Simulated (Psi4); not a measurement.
## Run report: Si2H5, single-point calculation

The run: single-point calculation of Si2H5, multiplicity 2, SMILES [SiH2][SiH3]. Method and program: TPSSh/def2-SVP, UKS (Psi4 1.11).

The geometry comes from this level: PBE0-D4/def2-TZVP.

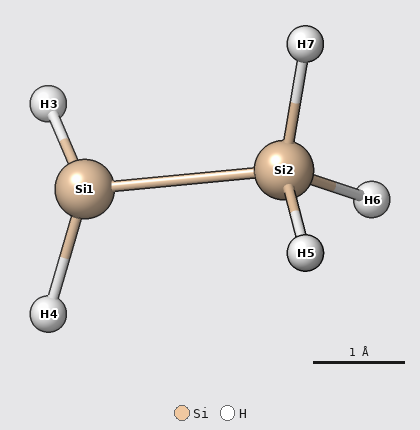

**Figure 1.** The structure (ball-and-stick view, seen at a tilt; atoms are numbered from 1 in the order of the input).

Input file (calc.py)
```python
import psi4

psi4.set_memory(1600000000)
psi4.set_num_threads(1)
psi4.core.set_output_file('run.log', False)

molecule = psi4.geometry("""
0 2
Si    -0.209600    -1.361200    -0.191100
Si     0.357900     0.889200    -0.062000
H     -0.002600    -2.123900     1.070300
H     -1.573600    -1.624600    -0.725600
H      0.210000     1.502800    -1.408000
H     -0.495800     1.643100     0.898600
H      1.774900     1.006800     0.372200
symmetry c1
""")

psi4.set_options({
    'basis': 'def2-SVP',
    'reference': 'uks',
    'scf_type': 'df',
    'orbital_optimizer_package': 'ooo',
})

E, wfn = psi4.energy('tpssh', return_wfn=True)
print('E =', round(E, 9))
```

Hardware: 1 thread of Intel Xeon (Granite Rapids), 192 GiB of memory available, shared host.

Command:
```bash
python calc.py
```

Log
```
=> Loading Basis Set <=

    Name: DEF2-SVP
    Role: ORBITAL
    Keyword: BASIS

         ---------------------------------------------------------
                                   SCF
                              UKS Reference
                        1 Threads,   1525 MiB Core
         ---------------------------------------------------------

  ==> Geometry <==

    Molecular point group: c1
    Full point group: C1

    Geometry (in Angstrom), charge = 0, multiplicity = 2:

       Center              X                  Y                   Z               Mass
    ------------   -----------------  -----------------  -----------------  -----------------
         SI          -0.276184658802    -1.151376724967    -0.078433974974    27.976926534650
         SI           0.291315341198     1.099023275033     0.050666025026    27.976926534650
         H           -0.069184658802    -1.914076724967     1.182966025026     1.007825032230
         H           -1.640184658802    -1.414776724967    -0.612933974974     1.007825032230
         H            0.143415341198     1.712623275033    -1.295333974974     1.007825032230
         H           -0.562384658802     1.852923275033     1.011266025026     1.007825032230
         H            1.708315341198     1.216623275033     0.484866025026     1.007825032230

  Running in c1 symmetry.

  Rotational constants: A =      1.77219  B =      0.17925  C =      0.17481 [cm^-1]
  Rotational constants: A =  53128.88996  B =   5373.81483  C =   5240.81142 [MHz]
  Nuclear repulsion =   82.797384022765954

  Charge       = 0
  Multiplicity = 2
  Electrons    = 33
  Nalpha       = 17
  Nbeta        = 16

  ==> Algorithm <==

  SCF Algorithm Type is DF.
  DIIS enabled.
  MOM disabled.
  Fractional occupation disabled.
  Guess Type is SAD.
  Energy threshold   = 1.00e-06
  Density threshold  = 1.00e-06
  Integral threshold = 1.00e-12

  ==> Primary Basis <==

  Basis Set: DEF2-SVP
    Blend: DEF2-SVP
    Number of shells: 31
    Number of basis functions: 61
    Number of Cartesian functions: 63
    Spherical Harmonics?: true
    Max angular momentum: 2

  ==> DFT Potential <==

   => LibXC <=

    Version 7.1.2

   => Composite Functional: TPSSH <=

    TPSSh Hyb-GGA Exchange-Correlation Functional

    Deriv               =              1
    GGA                 =           TRUE
    Meta                =           TRUE

    Exchange Hybrid     =           TRUE
    MP2 Hybrid          =          FALSE

   => Exchange Functionals <=

    0.9000   Tao, Perdew, Staroverov & Scuseria

   => Exact (HF) Exchange <=

    0.1000               HF

   => Correlation Functionals <=

    1.0000   Tao, Perdew, Staroverov & Scuseria

   => LibXC Density Thresholds  <==

    XC_HYB_MGGA_XC_TPSSH:  1.00E-15

   => Molecular Quadrature <=

    Radial Scheme          =       TREUTLER
    Pruning Scheme         =           NONE
    Nuclear Scheme         =       TREUTLER

    Blocking Scheme        =         OCTREE
    BS radius alpha        =              1
    Pruning alpha          =              1
    Radial Points          =             75
    Spherical Points       =            302
    Total Points           =         151655
    Total Blocks           =           1182
    Max Points             =            256
    Max Functions          =             60
    Weights Tolerance      =       1.00E-15

   => Loading Basis Set <=

    Name: (DEF2-SVP AUX)
    Role: JKFIT
    Keyword: DF_BASIS_SCF

  ==> Integral Setup <==

  DFHelper Memory: AOs need 0.011 GiB; user supplied 0.578 GiB.
  SCF_SUBTYPE=INCORE selected. In-core MEM_DF algorithm will be used.
  Using in-core AOs.

  ==> MemDFJK: Density-Fitted J/K Matrices <==

    J tasked:                   Yes
    K tasked:                   Yes
    wK tasked:                   No
    Memory [MiB]:               591
    Algorithm:                 Core
    Schwarz Cutoff:           1E-12
    Mask sparsity (%):       0.4837
    Fitting Condition:        1E-10

   => Auxiliary Basis Set <=

  Basis Set: (DEF2-SVP AUX)
    Blend: DEF2-UNIVERSAL-JKFIT
    Number of shells: 106
    Number of basis functions: 346
    Number of Cartesian functions: 410
    Spherical Harmonics?: true
    Max angular momentum: 4

  Cached 100.0% of DFT collocation blocks in 0.540 [GiB].

  Minimum eigenvalue in the overlap matrix is 6.6050907689E-03.
  Reciprocal condition number of the overlap matrix is 1.5231603599E-03.
    Using symmetric orthogonalization.

  ==> Pre-Iterations <==

  SCF Guess: Superposition of Atomic Densities via on-the-fly atomic UHF (no occupation information).

   -------------------------
    Irrep   Nso     Nmo
   -------------------------
     A         61      61
   -------------------------
    Total      61      61
   -------------------------

  ==> Iterations <==

                           Total Energy        Delta E     RMS |[F,P]|

   @DF-UKS iter SAD:  -581.34691372247539   -5.81347e+02   0.00000e+00
   @DF-UKS iter   1:  -581.75231226141125   -5.81752e+02   3.46679e-03 ADIIS+DIIS
   @DF-UKS iter   2:  -581.77650660307211   -2.41943e-02   2.28963e-03 EDIIS+DIIS
   @DF-UKS iter   3:  -581.79163604950588   -1.51294e-02   3.61813e-04 EDIIS+DIIS
   @DF-UKS iter   4:  -581.79206477970706   -4.28730e-04   6.99047e-05 DIIS
   @DF-UKS iter   5:  -581.79208257263724   -1.77929e-05   1.46801e-05 DIIS
   @DF-UKS iter   6:  -581.79208339858565   -8.25948e-07   6.34355e-06 DIIS
   @DF-UKS iter   7:  -581.79208357104778   -1.72462e-07   1.98227e-06 DIIS
   @DF-UKS iter   8:  -581.79208358966844   -1.86207e-08   7.69445e-07 Converged
  Energy and wave function converged.

  ==> Post-Iterations <==

   Electrons on quadrature grid:
      Nalpha   =   16.9999992502 ; deviation = -7.498e-07
      Nbeta    =   15.9999994687 ; deviation = -5.313e-07
      Ntotal   =   32.9999987189 ; deviation = -1.281e-06

   @Spin Contamination Metric:   3.808352910E-03
   @S^2 Expected:                7.500000000E-01
   @S^2 Observed:                7.538083529E-01
   @S   Expected:                5.000000000E-01
   @S   Observed:                5.000000000E-01

    Orbital Energies [Eh]
    ---------------------

    Alpha Occupied:

       1A    -65.981332     2A    -65.979178     3A     -5.227075
       4A     -5.224248     5A     -3.582271     6A     -3.576319
       7A     -3.576317     8A     -3.575376     9A     -3.574826
      10A     -3.574729    11A     -0.553985    12A     -0.486958
      13A     -0.359891    14A     -0.349504    15A     -0.335695
      16A     -0.304204    17A     -0.211834

    Alpha Virtual:

      18A     -0.001421    19A      0.019266    20A      0.026610
      21A      0.061614    22A      0.071659    23A      0.072761
      24A      0.176275    25A      0.240662    26A      0.291475
      27A      0.301378    28A      0.308375    29A      0.333517
      30A      0.352998    31A      0.367456    32A      0.372095
      33A      0.470447    34A      0.497034    35A      0.511553
      36A      0.517234    37A      0.530190    38A      0.566946
      39A      0.579786    40A      0.583749    41A      0.642861
      42A      0.747376    43A      0.902260    44A      0.922428
      45A      0.938040    46A      0.988781    47A      1.395030
      48A      1.458806    49A      1.512194    50A      1.519106
      51A      1.588298    52A      1.600424    53A      1.684010
      54A      1.730514    55A      1.752532    56A      1.754212
      57A      1.994956    58A      2.041709    59A      2.178385
      60A      2.211659    61A      2.243910

    Beta Occupied:

       1A    -65.979158     2A    -65.978239     3A     -5.224198
       4A     -5.223377     5A     -3.575416     6A     -3.574762
       7A     -3.574751     8A     -3.573939     9A     -3.573932
      10A     -3.572554    11A     -0.544462    12A     -0.473132
      13A     -0.356514    14A     -0.344249    15A     -0.333475
      16A     -0.297499

    Beta Virtual:

      17A     -0.116769    18A      0.007360    19A      0.034547
      20A      0.044432    21A      0.068220    22A      0.080758
      23A      0.086543    24A      0.190418    25A      0.249323
      26A      0.293662    27A      0.304966    28A      0.314405
      29A      0.336099    30A      0.370694    31A      0.394899
      32A      0.409714    33A      0.486863    34A      0.505818
      35A      0.526476    36A      0.535574    37A      0.543899
      38A      0.580822    39A      0.593945    40A      0.599856
      41A      0.666379    42A      0.771817    43A      0.916490
      44A      0.931559    45A      0.950334    46A      1.008825
      47A      1.398115    48A      1.471531    49A      1.519503
      50A      1.526266    51A      1.605499    52A      1.616236
      53A      1.687629    54A      1.744438    55A      1.755753
      56A      1.759722    57A      1.999625    58A      2.058821
      59A      2.191170    60A      2.217877    61A      2.257146

    Final Occupation by Irrep:
              A
    DOCC [    16 ]
    SOCC [     1 ]
    NA   [    17 ]
    NB   [    16 ]

  @DF-UKS Final Energy:  -581.79208358967242

   => Energetics <=

    Nuclear Repulsion Energy =             82.7973840227659537
    One-Electron Energy =                -969.6272819598839305
    Two-Electron Energy =                 344.4803461041099126
    DFT Exchange-Correlation Energy =     -39.4425317566643585
    Empirical Dispersion Energy =           0.0000000000000000
    VV10 Nonlocal Energy =                  0.0000000000000000
    Total Energy =                       -581.7920835896724157

  UHF NO Occupations:
  HONO-2 :   15  A 1.9997667
  HONO-1 :   16  A 1.9985931
  HONO-0 :   17  A 1.0000000
  LUNO+0 :   18  A 0.0014069
  LUNO+1 :   19  A 0.0002333
  LUNO+2 :   20  A 0.0001828
  LUNO+3 :   21  A 0.0000696

Computation Completed

Properties will be evaluated at   0.000000,   0.000000,   0.000000 [a0]

Properties computed using the SCF density matrix

 Multipole Moments:

 ------------------------------------------------------------------------------------
     Multipole            Electronic (a.u.)      Nuclear  (a.u.)        Total (a.u.)
 ------------------------------------------------------------------------------------

 L = 1.  Multiply by 2.5417464519 to convert [e a0] to [Debye]
 Dipole X            :          0.3876721           -0.3934292           -0.0057570
 Dipole Y            :         -1.3398847            1.3612984            0.0214137
 Dipole Z            :         -0.7109156            0.7220243            0.0111087
 Magnitude           :                                                    0.0248010

 ------------------------------------------------------------------------------------

	total time  =          8 seconds =       0.13 minutes
```

Standard output
```
E = -581.79208359
```

Results in brief

| quantity | value |
| --- | --- |
| outcome | converged |
| total energy | −581.792084 hartree |
| basis functions | 61 |
| ⟨S²⟩ | 0.754 |
| dipole moment | 0.06 D |
| wall time | 9.6 s |
| peak memory | 0.74 GiB |
